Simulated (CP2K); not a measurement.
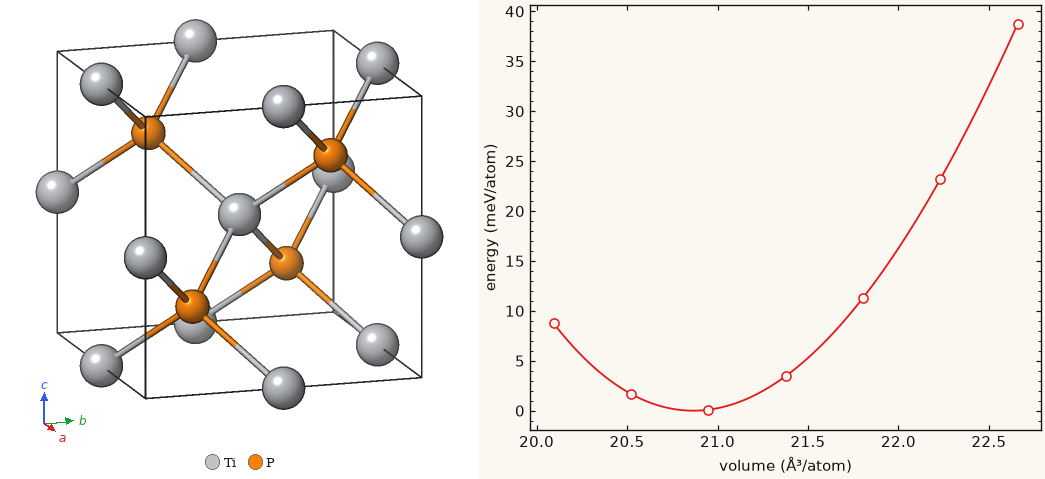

The figure shows the energy against volume for TiP, space group F-43m (No. 216) (cell built by us, not taken from a database). The conventional cell is drawn beside the plot.

The given structure:
```
Ti P
1.0
     3.92487    0.00000    0.00000
     1.96243    3.39903    0.00000
     1.96243    1.13301    3.20464
Ti P
1 1
Cartesian
  3.9249 2.2660 1.6023
  1.9624 1.1330 0.8012
```

Calculation (CP2K 2026.2): DFT in Gaussian orbitals with a plane-wave density, no spin polarisation; energies at scaled volumes of the given cell, shape and fractions fixed, counted from the fit's minimum, third-order Birch-Murnaghan fit. Level: PBEsol.

k mesh 8×8×8; occupations Fermi–Dirac; smearing width 0.01 eV; potentials GTH PBE with UZH TZVP basis; density cutoff 6123 eV; program settings ngrids 5, basis sets Ti TZVP-MOLOPT-PBE-GTH-q12, basis sets P TZVP-MOLOPT-PBE-GTH-q5, cutoff ry 450 Ry, rel cutoff ry 60 Ry.

From this curve and the settings, what does the calculation give for the pressure at the same points?

The pressure falls from 3.75 GPa at volume 20.09 Å³/atom to −6.47 GPa at 22.66 Å³/atom, and changes sign near 20.87 Å³/atom.

| volume (Å³/atom) | pressure (GPa) |
| --- | --- |
| 20.09 | 3.75 |
| 20.52 | 1.59 |
| 20.95 | −0.36 |
| 21.38 | −2.13 |
| 21.80 | −3.72 |
| 22.23 | −5.17 |
| 22.66 | −6.47 |

The PBEsol equation of state behind this (2 atoms in its input) took 4.2 min on one thread of Arm Neoverse V2. The host was shared, so the time is rough.
